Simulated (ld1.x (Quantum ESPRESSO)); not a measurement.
**No: pseudopotential generation**

System: nobelium (No, Z = 102), core [Xe] 4f14 5d10 5f13, reference valence 6s2 6p6 6d1 7s1 7p0 (an ion of charge +1), valence charge 11.
Method: TM potential, PBEsol, scalar-relativistic, made with ld1.x (Quantum ESPRESSO) 7.5.

**Input**
```
 &input
   title='No', zed=102., rel=1, dft='PBESOL', iswitch=3,
   config='[Rn] 5f13 6d1 6f-2 7s1 7p0',
   nld=4, rlderiv=3.70, eminld=-8.0, emaxld=5.0, deld=0.04
 /
 &inputp
   pseudotype=2, tm=.true., lloc=-1, rcloc=1.35,
   nlcc=.true.,
   file_pseudopw='No.UPF', file_wfcaegen='ae.wfc', file_wfcncgen='nc.wfc', file_beta='beta', file_chi='chi'
 /
4
6S  1  0   2.00   0.00  1.75  1.75  0.0
6P  2  1   6.00   0.00  1.45  1.45  0.0
6D  3  2   1.00   0.00  3.40  3.40  0.0
6F  4  3  -2.00   0.20  2.85  2.85  0.0
 &test
   configts(1)='6s2 6p6 6d1 7s1 7p0'
 /
```

Hardware: 1 CPU thread, shared host.

Command:
```bash
ld1.x < No.in > No.out
```

**Log**
```
     Program LD1 v.7.5
     --------------------------- All-electron run ----------------------------

     No
     scalar relativistic calculation

     atomic number is102.00
     dft =PBESOL   lsd =0 sic =0 latt =0  beta=0.20 tr2=1.0E-14
     Exchange-correlation= PBESOL
                           (   1   4  10   8   0   0   0)
     mesh =1299 r(mesh) =  99.48702 a.u. xmin = -7.00 dx = 0.01250
     1 Ry =  13.60569312 eV, c = 137.03599908

     n l     nl                  e(Ry)          e(Ha)          e(eV)
     1 0     1S 1( 2.00)    -11057.1966     -5528.5983   -150440.8238
     2 0     2S 1( 2.00)     -2154.9117     -1077.4558    -29319.0670
     2 1     2P 1( 6.00)     -1709.8216      -854.9108    -23263.3076
     3 0     3S 1( 2.00)      -561.7336      -280.8668     -7642.7751
     3 1     3P 1( 6.00)      -441.2044      -220.6022     -6002.8910
     4 0     4S 1( 2.00)      -151.8027       -75.9013     -2065.3808
     4 1     4P 1( 6.00)      -112.6860       -56.3430     -1533.1715
     3 2     3D 1(10.00)      -354.2633      -177.1317     -4819.9981
     5 0     5S 1( 2.00)       -35.8088       -17.9044      -487.2034
     5 1     5P 1( 6.00)       -23.1859       -11.5930      -315.4607
     4 2     4D 1(10.00)       -79.5593       -39.7797     -1082.4599
     6 0     6S 1( 2.00)        -5.5575        -2.7787       -75.6135
     5 2     5D 1(10.00)       -11.7194        -5.8597      -159.4503
     4 3     4F 1(14.00)       -46.4829       -23.2415      -632.4322
     6 1     6P 1( 6.00)        -2.6546        -1.3273       -36.1178
     5 3     5F 1(13.00)        -1.3135        -0.6567       -17.8706
     6 2     6D 1( 1.00)        -0.5489        -0.2744        -7.4675
     7 0     7S 1( 1.00)        -0.7956        -0.3978       -10.8240
     7 1     7P 1( 0.00)        -0.4120        -0.2060        -5.6049

     final scf error:  9.1E-15 reached in  28 iterations

     Etot =  -73166.970753 Ry,  -36583.485376 Ha, -995487.350804 eV

     Ekin =   91058.796780 Ry,   45529.398390 Ha, 1238918.045142 eV
     Encl = -189827.819989 Ry,  -94913.909994 Ha,-2582739.064977 eV
     Eh   =   26728.856384 Ry,   13364.428192 Ha,  363664.617493 eV
     Exc  =   -1126.803929 Ry,    -563.401964 Ha,  -15330.948461 eV

     normalization and overlap integrals

     s(1S/1S) =  1.000000  <r> =   0.0116  <r2> =    0.0002  r(max) =   0.0066
     s(2S/2S) =  1.000000  <r> =   0.0486  <r2> =    0.0028  r(max) =   0.0408
     s(2P/2P) =  1.000000  <r> =   0.0469  <r2> =    0.0027  r(max) =   0.0360
     s(3S/3S) =  1.000000  <r> =   0.1259  <r2> =    0.0182  r(max) =   0.1165
     s(3P/3P) =  1.000000  <r> =   0.1329  <r2> =    0.0205  r(max) =   0.1225
     s(4S/4S) =  1.000000  <r> =   0.2698  <r2> =    0.0822  r(max) =   0.2592
     s(4P/4P) =  1.000000  <r> =   0.2960  <r2> =    0.0995  r(max) =   0.2830
     s(3D/3D) =  1.000000  <r> =   0.1216  <r2> =    0.0173  r(max) =   0.1003
     s(5S/5S) =  1.000000  <r> =   0.5444  <r2> =    0.3313  r(max) =   0.5221
     s(5P/5P) =  1.000000  <r> =   0.6208  <r2> =    0.4325  r(max) =   0.5916
     s(4D/4D) =  1.000000  <r> =   0.3057  <r2> =    0.1074  r(max) =   0.2830
     s(6S/6S) =  1.000000  <r> =   1.1925  <r2> =    1.5899  r(max) =   1.0915
     s(5D/5D) =  1.000000  <r> =   0.7147  <r2> =    0.5799  r(max) =   0.6538
     s(4F/4F) =  1.000000  <r> =   0.2946  <r2> =    0.1006  r(max) =   0.2435
     s(6P/6P) =  1.000000  <r> =   1.5284  <r2> =    2.6369  r(max) =   1.3331
     s(5F/5F) =  1.000000  <r> =   1.0177  <r2> =    1.2659  r(max) =   0.7788
     s(6D/6D) =  1.000000  <r> =   2.7364  <r2> =    8.9029  r(max) =   2.0391
     s(7S/7S) =  1.000000  <r> =   3.2519  <r2> =   11.8830  r(max) =   2.8222
     s(7P/7P) =  1.000000  <r> =   4.6240  <r2> =   24.0840  r(max) =   4.0049

     ------------------------ End of All-electron run ------------------------

     --------------------- Generating NC pseudopotential ---------------------

      Generating local potential from pseudized AE potential:
      Matching radius rcloc =   1.3500

      Local pseudo, rcloc= 1.350 Estimated cut-off energy=    13.69 Ry

      Computing core charge for nlcc:

       r > 1.13 : true rho core
       r < 1.13 : rho core = a sin(br)/r    a=  23.99  b=   2.30

      Integrated core pseudo-charge :  18.25

      Wfc   6S  rcut= 1.733  Using Troullier-Martins method

      Wfc   6P  rcut= 1.455  Using Troullier-Martins method

      Wfc   6D  rcut= 3.404  Using Troullier-Martins method

      Wfc   6F  rcut= 2.858  Using Troullier-Martins method

       Warning: n=2, l=0 expected 1 nodes, found 2
       Setting wfc to zero for this iteration
       (This warning will only be printed once per wavefunction)

     ------------------- End of pseudopotential generation -------------------

     --------------------------- All-electron run ----------------------------

     No
     scalar relativistic calculation

     atomic number is102.00
     dft =PBESOL   lsd =0 sic =0 latt =0  beta=0.20 tr2=1.0E-14
     Exchange-correlation= PBESOL
                           (   1   4  10   8   0   0   0)
     mesh =1299 r(mesh) =  99.48702 a.u. xmin = -7.00 dx = 0.01250
     1 Ry =  13.60569312 eV, c = 137.03599908

     n l     nl                  e(Ry)          e(Ha)          e(eV)
     1 0     1S 1( 2.00)    -11057.1966     -5528.5983   -150440.8238
     2 0     2S 1( 2.00)     -2154.9117     -1077.4558    -29319.0670
     2 1     2P 1( 6.00)     -1709.8216      -854.9108    -23263.3076
     3 0     3S 1( 2.00)      -561.7336      -280.8668     -7642.7751
     3 1     3P 1( 6.00)      -441.2044      -220.6022     -6002.8910
     4 0     4S 1( 2.00)      -151.8027       -75.9013     -2065.3808
     4 1     4P 1( 6.00)      -112.6860       -56.3430     -1533.1715
     3 2     3D 1(10.00)      -354.2633      -177.1317     -4819.9981
     5 0     5S 1( 2.00)       -35.8088       -17.9044      -487.2034
     5 1     5P 1( 6.00)       -23.1859       -11.5930      -315.4607
     4 2     4D 1(10.00)       -79.5593       -39.7797     -1082.4599
     6 0     6S 1( 2.00)        -5.5575        -2.7787       -75.6135
     5 2     5D 1(10.00)       -11.7194        -5.8597      -159.4503
     4 3     4F 1(14.00)       -46.4829       -23.2415      -632.4322
     6 1     6P 1( 6.00)        -2.6546        -1.3273       -36.1178
     5 3     5F 1(13.00)        -1.3135        -0.6567       -17.8706
     6 2     6D 1( 1.00)        -0.5489        -0.2744        -7.4675
     7 0     7S 1( 1.00)        -0.7956        -0.3978       -10.8240
     7 1     7P 1( 0.00)        -0.4120        -0.2060        -5.6049

     final scf error:  9.1E-15 reached in  28 iterations

     Etot =  -73166.970753 Ry,  -36583.485376 Ha, -995487.350804 eV

     Ekin =   91058.796780 Ry,   45529.398390 Ha, 1238918.045142 eV
     Encl = -189827.819989 Ry,  -94913.909994 Ha,-2582739.064977 eV
     Eh   =   26728.856384 Ry,   13364.428192 Ha,  363664.617493 eV
     Exc  =   -1126.803929 Ry,    -563.401964 Ha,  -15330.948461 eV

     normalization and overlap integrals

     s(1S/1S) =  1.000000  <r> =   0.0116  <r2> =    0.0002  r(max) =   0.0066
     s(2S/2S) =  1.000000  <r> =   0.0486  <r2> =    0.0028  r(max) =   0.0408
     s(2P/2P) =  1.000000  <r> =   0.0469  <r2> =    0.0027  r(max) =   0.0360
     s(3S/3S) =  1.000000  <r> =   0.1259  <r2> =    0.0182  r(max) =   0.1165
     s(3P/3P) =  1.000000  <r> =   0.1329  <r2> =    0.0205  r(max) =   0.1225
     s(4S/4S) =  1.000000  <r> =   0.2698  <r2> =    0.0822  r(max) =   0.2592
     s(4P/4P) =  1.000000  <r> =   0.2960  <r2> =    0.0995  r(max) =   0.2830
     s(3D/3D) =  1.000000  <r> =   0.1216  <r2> =    0.0173  r(max) =   0.1003
     s(5S/5S) =  1.000000  <r> =   0.5444  <r2> =    0.3313  r(max) =   0.5221
     s(5P/5P) =  1.000000  <r> =   0.6208  <r2> =    0.4325  r(max) =   0.5916
     s(4D/4D) =  1.000000  <r> =   0.3057  <r2> =    0.1074  r(max) =   0.2830
     s(6S/6S) =  1.000000  <r> =   1.1925  <r2> =    1.5899  r(max) =   1.0915
     s(5D/5D) =  1.000000  <r> =   0.7147  <r2> =    0.5799  r(max) =   0.6538
     s(4F/4F) =  1.000000  <r> =   0.2946  <r2> =    0.1006  r(max) =   0.2435
     s(6P/6P) =  1.000000  <r> =   1.5284  <r2> =    2.6369  r(max) =   1.3331
     s(5F/5F) =  1.000000  <r> =   1.0177  <r2> =    1.2659  r(max) =   0.7788
     s(6D/6D) =  1.000000  <r> =   2.7364  <r2> =    8.9029  r(max) =   2.0391
     s(7S/7S) =  1.000000  <r> =   3.2519  <r2> =   11.8830  r(max) =   2.8222
     s(7P/7P) =  1.000000  <r> =   4.6240  <r2> =   24.0840  r(max) =   4.0049

     ------------------------ End of All-electron run ------------------------

     Computing logarithmic derivative in   3.69247

       Warning: n=1, l=0 expected 0 nodes, found 1
       Setting wfc to zero for this iteration
       (This warning will only be printed once per wavefunction)

       Warning: n=3, l=2 expected 0 nodes, found 1
       Setting wfc to zero for this iteration
       (This warning will only be printed once per wavefunction)

       Warning: n=2, l=1 expected 0 nodes, found 1
       Setting wfc to zero for this iteration
       (This warning will only be printed once per wavefunction)

 %%%%%%%%%%%%%%%%%%%%%%%%%%%%%%%%%%%%%%%%%%%%%%%%%%%%%%%%%%%%%%%%%%%%%%%%%%%%%%
     Error in routine run_pseudo (1):
     Errors in PS-KS equation
 %%%%%%%%%%%%%%%%%%%%%%%%%%%%%%%%%%%%%%%%%%%%%%%%%%%%%%%%%%%%%%%%%%%%%%%%%%%%%%

     stopping ...
```

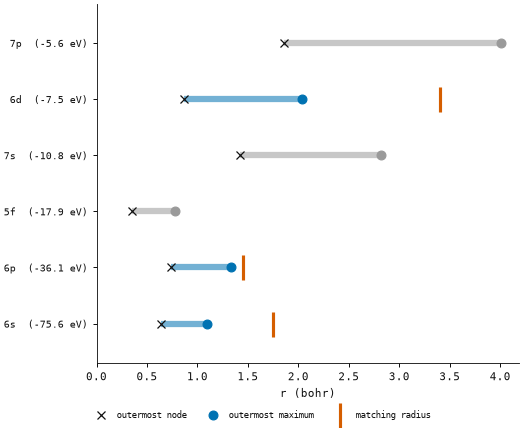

Outer shells of the all-electron reference atom: each bar runs from the outermost node (or the nucleus) to the outermost maximum of u(r); the tick is the radius chosen for the pseudo-wave. Shells without a tick have no pseudo-wave of their own. Levels, nodes and maxima are from ld1.x, scalar-relativistic.

- Radii against the shells: 6s: 1.75 bohr, outside the maximum; 6p: 1.45 bohr, outside the maximum; 6d: 3.40 bohr, outside the maximum.

**Outcome**

| quantity | value |
| --- | --- |
| outcome | ended with an error |
| wall time | 0.68 s |

**Diagnosis**

The generator stopped with the message “run_pseudo: Errors in PS-KS equation”. In words: the pseudo-atom solver did not find the valence states with the expected number of nodes, which is the usual sign of a ghost state. The open f shell is frozen into the core, so the potential fits one valence alone and carries no f magnetism.
